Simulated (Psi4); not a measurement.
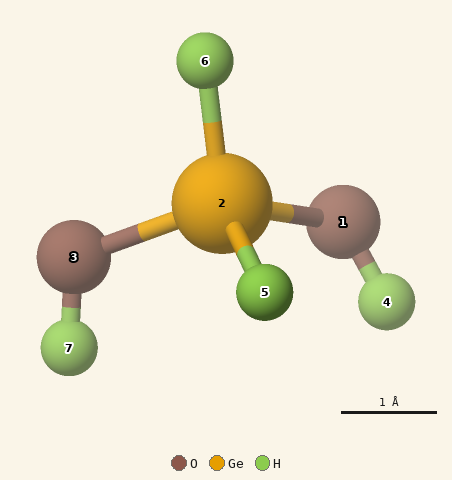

Figure 1. The input geometry (ball-and-stick view, seen at a tilt; atoms are numbered from 1 in the order of the input). Sticks mark near contacts.

## Run report: GeH$_{4}$O$_{2}$, single-point calculation

The run: single-point calculation of GeH$_{4}$O$_{2}$. Method and program: r2SCAN/def2-SVP, RKS, dispersion D4 (Psi4 1.11).

### Input (job.inp)
```
memory 1600 MB

molecule molecule1 {
  0 1
  O     -1.542277    -0.578499    -0.017265
  Ge    -0.027477     0.214501     0.461935
  O      1.296423    -0.961399     0.557235
  H     -1.685877    -0.581199    -0.965465
  H      0.363400     1.460500    -0.739100
  H     -0.223477     0.700601     1.893935
  H      1.574623    -1.297699    -0.297165
  units angstrom
  symmetry c1
}


energy("r2scan-d4/def2-SVP")
```

Run on 1 thread of AMD EPYC (Zen 3), 192 GiB of memory available, shared host.

Launched with:
```bash
psi4 job.inp job.out -n 1
```

### What the program printed
```
Psi4 1.11 release

   => Loading Basis Set <=

    Name: DEF2-SVP
    Role: ORBITAL
    Keyword: BASIS

   => R2SCAN-D4(BJ,EEQ)ATM: Empirical Dispersion <=

        a1 =       0.515592
        a2 =       5.773429
       alp =      16.000000
        s6 =       1.000000
        s8 =       0.601875
        s9 =       1.000000
        ga =       3.000000
        gc =       2.000000
        wf =       6.000000

         ---------------------------------------------------------
                                   SCF
                              RKS Reference
                        1 Threads,   1525 MiB Core
         ---------------------------------------------------------

  ==> Geometry <==

    Molecular point group: c1
    Full point group: C1

    Geometry (in Angstrom), charge = 0, multiplicity = 1:

       Center              X                  Y                   Z               Mass
    ------------   -----------------  -----------------  -----------------  -----------------
         O           -1.488297301380    -0.501277050997    -0.405422351898    15.994914619570
         GE           0.026502698620     0.291722949003     0.073777648102    73.921177761000
         O            1.350402698620    -0.884177050997     0.169077648102    15.994914619570
         H           -1.631897301380    -0.503977050997    -1.353622351898     1.007825032230
         H            0.417379698620     1.537721949003    -1.127257351898     1.007825032230
         H           -0.169497301380     0.777822949003     1.505777648102     1.007825032230
         H            1.628602698620    -1.220477050997    -0.685322351898     1.007825032230

  Running in c1 symmetry.

  Rotational constants: A =      0.50977  B =      0.21240  C =      0.16550 [cm^-1]
  Rotational constants: A =  15282.40624  B =   6367.50030  C =   4961.44085 [MHz]
  Nuclear repulsion =  218.015914154382045

  Charge       = 0
  Multiplicity = 1
  Electrons    = 52
  Nalpha       = 26
  Nbeta        = 26

  ==> Algorithm <==

  SCF Algorithm Type is DF.
  DIIS enabled.
  MOM disabled.
  Fractional occupation disabled.
  Guess Type is SAD.
  Energy threshold   = 1.00e-06
  Density threshold  = 1.00e-06
  Integral threshold = 1.00e-12

  ==> Primary Basis <==

  Basis Set: DEF2-SVP
    Blend: DEF2-SVP
    Number of shells: 36
    Number of basis functions: 80
    Number of Cartesian functions: 85
    Spherical Harmonics?: true
    Max angular momentum: 2

  ==> DFT Potential <==

   => LibXC <=

    Version 7.1.2

   => Composite Functional: R2SCAN-D4BJEEQATM <=

    r2SCAN Meta-GGA XC Functional  (0.1021/acs.jpclett.0c02405)

    Deriv               =              1
    GGA                 =           TRUE
    Meta                =           TRUE

    Exchange Hybrid     =          FALSE
    MP2 Hybrid          =          FALSE

   => Exchange Functionals <=

    1.0000   XC_MGGA_X_R2SCAN

   => Correlation Functionals <=

    1.0000   XC_MGGA_C_R2SCAN

   => LibXC Density Thresholds  <==

    XC_MGGA_C_R2SCAN:  1.00E-15
    XC_MGGA_X_R2SCAN:  1.00E-11

   => Molecular Quadrature <=

    Radial Scheme          =       TREUTLER
    Pruning Scheme         =           NONE
    Nuclear Scheme         =       TREUTLER

    Blocking Scheme        =         OCTREE
    BS radius alpha        =              1
    Pruning alpha          =              1
    Radial Points          =             75
    Spherical Points       =            302
    Total Points           =         152394
    Total Blocks           =           1205
    Max Points             =            256
    Max Functions          =             78
    Weights Tolerance      =       1.00E-15

   => Loading Basis Set <=

    Name: (DEF2-SVP AUX)
    Role: JKFIT
    Keyword: DF_BASIS_SCF

  ==> Integral Setup <==

  DFHelper Memory: AOs need 0.027 GiB; user supplied 0.444 GiB.
  SCF_SUBTYPE=INCORE selected. In-core MEM_DF algorithm will be used.
  Using in-core AOs.

  ==> MemDFJK: Density-Fitted J/K Matrices <==

    J tasked:                   Yes
    K tasked:                    No
    wK tasked:                   No
    Memory [MiB]:               454
    Algorithm:                 Core
    Schwarz Cutoff:           1E-12
    Mask sparsity (%):       0.5000
    Fitting Condition:        1E-10

   => Auxiliary Basis Set <=

  Basis Set: (DEF2-SVP AUX)
    Blend: DEF2-UNIVERSAL-JKFIT
    Number of shells: 134
    Number of basis functions: 492
    Number of Cartesian functions: 637
    Spherical Harmonics?: true
    Max angular momentum: 5

  Cached 100.0% of DFT collocation blocks in 0.674 [GiB].

  Minimum eigenvalue in the overlap matrix is 2.5228979242E-02.
  Reciprocal condition number of the overlap matrix is 6.1165192060E-03.
    Using symmetric orthogonalization.

  ==> Pre-Iterations <==

  SCF Guess: Superposition of Atomic Densities via on-the-fly atomic UHF (no occupation information).

   -------------------------
    Irrep   Nso     Nmo
   -------------------------
     A         80      80
   -------------------------
    Total      80      80
   -------------------------

  ==> Iterations <==

                           Total Energy        Delta E     RMS |[F,P]|

   @DF-RKS iter SAD: -2225.97370813440284   -2.22597e+03   0.00000e+00
   @DF-RKS iter   1: -2227.93159797476119   -1.95789e+00   3.10232e-02 DIIS/ADIIS
   @DF-RKS iter   2: -2224.42749689611537    3.50410e+00   6.73618e-02 DIIS/ADIIS
   @DF-RKS iter   3: -2229.32214511614711   -4.89465e+00   7.93537e-03 DIIS/ADIIS
   @DF-RKS iter   4: -2229.39586111177732   -7.37160e-02   2.84974e-03 DIIS/ADIIS
   @DF-RKS iter   5: -2229.41685069270443   -2.09896e-02   3.69265e-04 DIIS/ADIIS
   @DF-RKS iter   6: -2229.41707854743072   -2.27855e-04   1.06369e-04 DIIS/ADIIS
   @DF-RKS iter   7: -2229.41712315349241   -4.46061e-05   9.00584e-06 DIIS
   @DF-RKS iter   8: -2229.41712341126959   -2.57777e-07   5.07971e-06 DIIS
   @DF-RKS iter   9: -2229.41712347003522   -5.87656e-08   1.97662e-06 DIIS
   @DF-RKS iter  10: -2229.41712348093552   -1.09003e-08   1.65231e-07 DIIS
  Energy and wave function converged.

  ==> Post-Iterations <==

   Electrons on quadrature grid:
      Ntotal   =   52.0000108396 ; deviation = 1.084e-05

    Orbital Energies [Eh]
    ---------------------

    Doubly Occupied:

       1A   -398.132203     2A    -49.597743     3A    -44.100436
       4A    -44.099869     5A    -44.099744     6A    -18.960907
       7A    -18.959961     8A     -6.187483     9A     -4.341458
      10A     -4.341124    11A     -4.339184    12A     -1.159574
      13A     -1.155425    14A     -1.150789    15A     -1.149713
      16A     -1.149600    17A     -0.941961    18A     -0.922636
      19A     -0.538966    20A     -0.456004    21A     -0.403250
      22A     -0.352231    23A     -0.313671    24A     -0.305910
      25A     -0.271082    26A     -0.266261

    Virtual:

      27A     -0.005286    28A      0.019564    29A      0.028427
      30A      0.089969    31A      0.118230    32A      0.122724
      33A      0.224504    34A      0.320212    35A      0.356293
      36A      0.372359    37A      0.379222    38A      0.437205
      39A      0.461196    40A      0.499616    41A      0.630268
      42A      0.654385    43A      0.710837    44A      0.733440
      45A      0.808122    46A      0.973767    47A      1.013354
      48A      1.023409    49A      1.053934    50A      1.107564
      51A      1.140481    52A      1.196228    53A      1.353970
      54A      1.441883    55A      1.470234    56A      1.522720
      57A      1.535874    58A      1.577336    59A      1.632712
      60A      1.721916    61A      1.747798    62A      1.862237
      63A      1.959720    64A      2.226895    65A      2.275003
      66A      2.406514    67A      2.416489    68A      2.441702
      69A      2.513645    70A      2.596579    71A      2.637393
      72A      2.811590    73A      2.917458    74A      2.932188
      75A      2.991746    76A      2.995444    77A      3.083834
      78A      3.180413    79A      3.763076    80A      3.772484

    Final Occupation by Irrep:
              A
    DOCC [    26 ]
    NA   [    26 ]
    NB   [    26 ]

  @DF-RKS Final Energy: -2229.41712348093552

   => Energetics <=

    Nuclear Repulsion Energy =            218.0159141543820454
    One-Electron Energy =               -3538.5615857033990324
    Two-Electron Energy =                1188.8034693047638939
    DFT Exchange-Correlation Energy =     -97.6740836625944269
    Empirical Dispersion Energy =          -0.0008375740883333
    VV10 Nonlocal Energy =                  0.0000000000000000
    Total Energy =                      -2229.4171234809355155

Computation Completed

Properties will be evaluated at   0.000000,   0.000000,   0.000000 [a0]

Properties computed using the SCF density matrix

 Multipole Moments:

 ------------------------------------------------------------------------------------
     Multipole            Electronic (a.u.)      Nuclear  (a.u.)        Total (a.u.)
 ------------------------------------------------------------------------------------

 L = 1.  Multiply by 2.5417464519 to convert [e a0] to [Debye]
 Dipole X            :          0.1035591           -0.0198094            0.0837497
 Dipole Y            :          2.3520738           -2.1871835            0.1648903
 Dipole Z            :          1.3753850           -2.2493359           -0.8739509
 Magnitude           :                                                    0.8933045

 ------------------------------------------------------------------------------------

	total time  =         17 seconds =       0.28 minutes

    Psi4 run time: 0:00:16.67
```

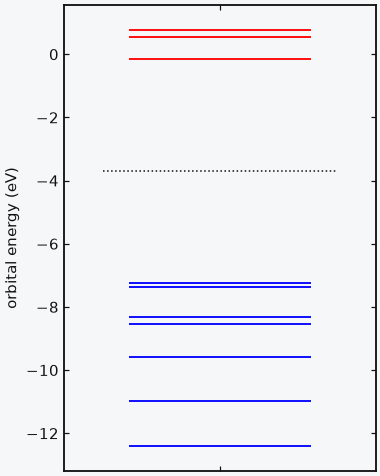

Figure 2. Orbital energies near the frontier; the dotted line parts filled from empty levels, and levels within 0.02 eV of each other stand side by side. Highest filled −7.25 eV, lowest empty −0.14 eV, 7.11 eV apart.

### Key numbers

| quantity | value |
| --- | --- |
| outcome | converged |
| total energy | −2229.417123 hartree |
| dispersion energy | −0.000838 hartree |
| basis functions | 80 |
| HOMO | −7.25 eV |
| LUMO | −0.14 eV |
| dipole moment | 2.27 D |
| wall time | 19 s |
| peak memory | 0.94 GiB |
